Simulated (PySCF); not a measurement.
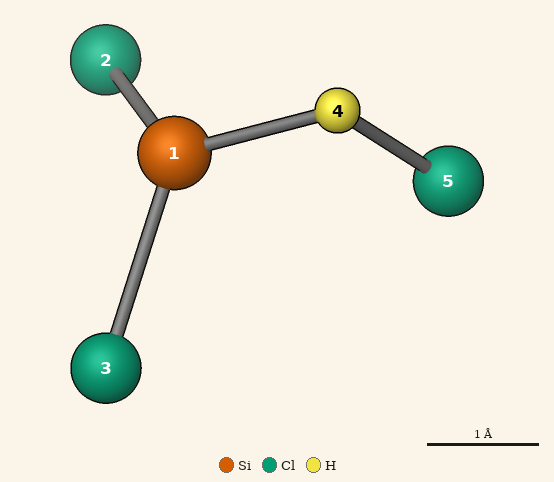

The view is orthographic, and the bar gives the scale. The geometry was computed by a saddle-point search with PBE0-D4/def2-TZVP.

Give an XYZ file in the frame of the picture: x to the right, y up, z towards the viewer, origin at the mean of the atomic positions.

```xyz
5
Cl3HSi
Si  -0.54   0.19   0.31
Cl  -1.16   1.04  -1.44
Cl  -1.16  -1.75   0.29
H    0.93   0.58   0.93
Cl   1.94  -0.06  -0.10
```

Timing: the calculation behind this (5 atoms in its input) took 74 s of wall time on 4 threads of Arm Neoverse N1. The host was shared, so the time is rough.
